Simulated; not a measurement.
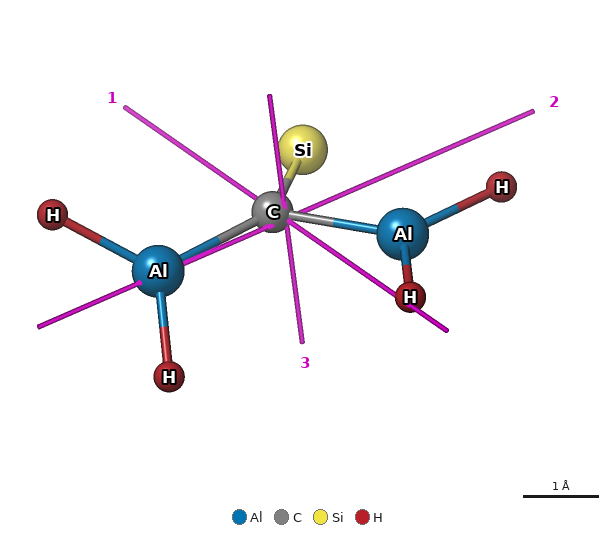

The three principal axes of inertia are drawn and numbered. Atoms fade into the background with distance from the viewer. Computed geometry: PBE-D4/def2-SVP optimisation. No frequency run is at hand to confirm it as a minimum. Masses are those of the most abundant isotopes; constants are for the rigid equilibrium geometry.

Q: Which line is the a axis (least moment of inertia), which b and which c?

A: a is line 2, b is line 1, c is line 3; the moments are 127, 193, 317 u Å².

Q: What kind of rotor is it, and what are its rotational constants in GHz?

A: An asymmetric top (C1): A = 3.99, B = 2.62, C = 1.60 GHz. Ray's parameter κ is −0.14, midway between the limits.

Run time: the run behind this (8 atoms in its input) took 40 s (wall time) on 2 threads of Arm Neoverse V1. The host was shared, so the time is rough. The program was a development build.
